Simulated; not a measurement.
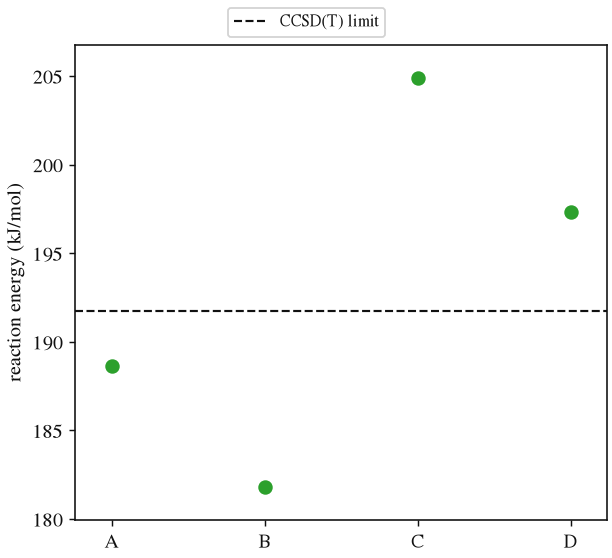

Electronic reaction energy of CH₆ClNSSi (CS[SiH](N)Cl) → SiNH₂Cl (N[Si]Cl) [singlet] + CH₄S (CS) (SMILES in brackets) at several levels (functionals in def2-TZVPP unless a basis is named), isolated molecules at PBE0-D4 triple-zeta geometries, minima by their frequencies, no zero-point or thermal terms. The line is frozen-core CCSD(T) at the basis limit (MP2 extrapolated from triple and quadruple zeta, plus CCSD(T) less MP2 in a smaller set). The distance of MP2/def2-SVP to the limit includes basis error. The limit lies 8.0 kJ/mol from CCSD(T)/def2-TZVPP, so the line itself is uncertain by a part of that.

The letters stand for BHLYP-D4, MP2/def2-SVP, r2SCANh-D4 and ωB97M-V. Which is which?

A: MP2/def2-SVP (188.6 kJ/mol); B: ωB97M-V (181.8 kJ/mol); C: r2SCANh-D4 (204.9 kJ/mol); D: BHLYP-D4 (197.3 kJ/mol).

Note: one conformer of each flexible molecule.
